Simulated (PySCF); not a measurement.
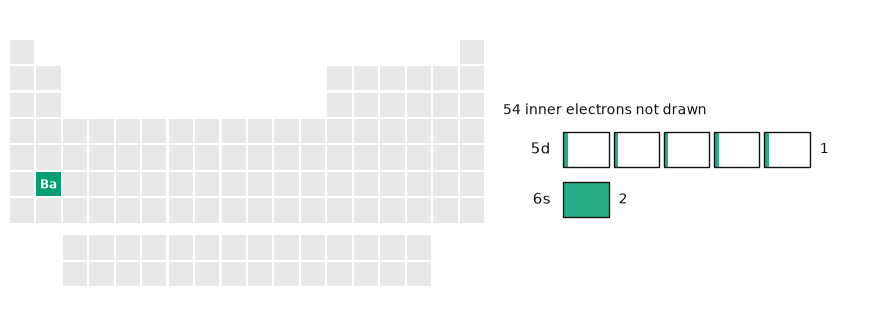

Left, the place of barium in the periodic table; right, the outer shells of the nominal configuration: a box for each of the 2l + 1 orbitals, shaded by the share of the shell that is filled, with the electron count at the right.

## Ba⁻: atomic calculation

System: Ba⁻, configuration 1s2 2s2 2p6 3s2 3p6 3d10 4s2 4p6 4d10 5s2 5p6 5d1 6s2, multiplicity 2.
Method: unrestricted PBE0, def2-TZVPPD with ECP46, scalar-relativistic core potential (PySCF).

## Input file
```python
from pyscf import gto, scf, dft, mp, cc
mol = gto.M(atom="Ba 0 0 0", charge=-1, spin=1, symmetry="D2h",
            basis="def2-TZVPPD",
            ecp="def2-TZVPPD")
mf = dft.UKS(mol, xc="PBE0")
mf.irrep_nelec = {'Ag': (2, 2), 'B1g': (1, 0), 'B1u': (1, 1), 'B2u': (1, 1), 'B3u': (1, 1)}
mf.kernel()
```

The script is an equivalent of what the driver set up; the driver started from orbitals of its own, so the log can be shorter than this script's would be, and it computed the properties (radii, ⟨L²⟩, response) afterwards. It held the occupations shell by shell, which the script's counts by irreducible representation don't always enforce.

## Output (extracts)
```
damping factor = 0
level_shift factor = 0
DIIS = <class 'pyscf.scf.diis.CDIIS'>
diis_start_cycle = 1
diis_space = 10
diis_damp = 0
SCF conv_tol = 1e-09
SCF conv_tol_grad = None
number electrons alpha = 6  beta = 5
XC functionals = PBE0
    C. Adamo and V. Barone.,  J. Chem. Phys. 110, 6158 (1999)
    M. Ernzerhof and G. E. Scuseria.,  J. Chem. Phys. 110, 5029 (1999)
cycle= 1 E= -25.4360354713777  delta_E= -0.00353  |g|= 0.0175  |ddm|= 0.657
cycle= 2 E= -25.4365813337956  delta_E= -0.000546  |g|= 0.00837  |ddm|= 0.124
cycle= 3 E= -25.4367208205169  delta_E= -0.000139  |g|= 0.0021  |ddm|= 0.0844
cycle= 4 E= -25.4367988470658  delta_E= -7.8e-05  |g|= 0.00102  |ddm|= 0.0541
cycle= 5 E= -25.4368201517013  delta_E= -2.13e-05  |g|= 0.000338  |ddm|= 0.0304
cycle= 6 E= -25.4368219776766  delta_E= -1.83e-06  |g|= 9.28e-05  |ddm|= 0.00706
cycle= 7 E= -25.4368220738475  delta_E= -9.62e-08  |g|= 6.81e-06  |ddm|= 0.00259
cycle= 8 E= -25.43682207417  delta_E= -3.22e-10  |g|= 7.64e-07  |ddm|= 0.000215
converged SCF energy = -25.43682207417  <S^2> = 0.79364082  2S+1 = 2.0431748
```

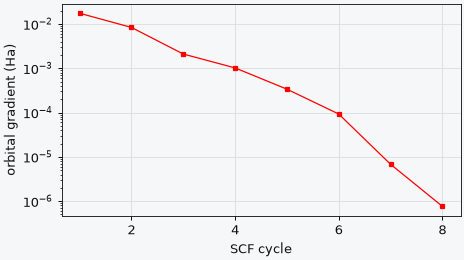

Convergence: orbital gradient against the SCF cycle. The residual falls at every step. It goes from 0.018 to 7.6×10⁻⁷ in 8 steps.

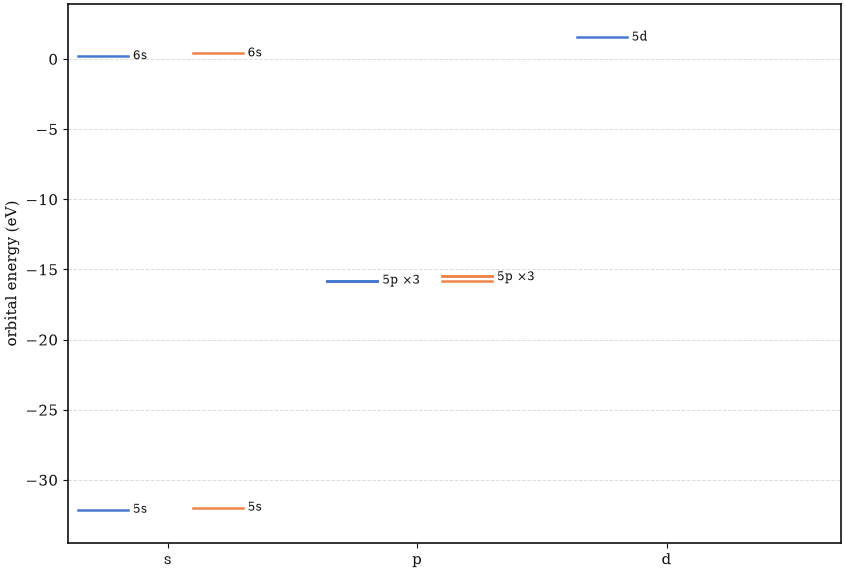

Orbital energies of the mean field, from the top down to −32.1 eV, by angular momentum, α spin at the left of each column and β at the right; ×n counts the orbitals under one label. The highest filled orbital is 5d α at 1.56 eV, the lowest empty one p β at 2.07 eV. A filled level above zero isn't a property of the atom (see the remarks).

## Results in brief

- outcome: converged; a filled orbital lies above zero
- total energy (valence electrons, under a core potential): −25.436822 hartree
- ⟨S²⟩: 0.794
- ⟨L²⟩: 6.17
- SCF iterations: 8
- hardware: 1 CPU thread, shared host
- CPU time: 0.64 s (integrals apart)

## Notes

The highest filled orbital (5d, 1.56 eV) lies above zero. That is common for anions, where the functional's self-interaction leaves the outer electrons unbound; only the finite basis holds them, so such levels depend on it.
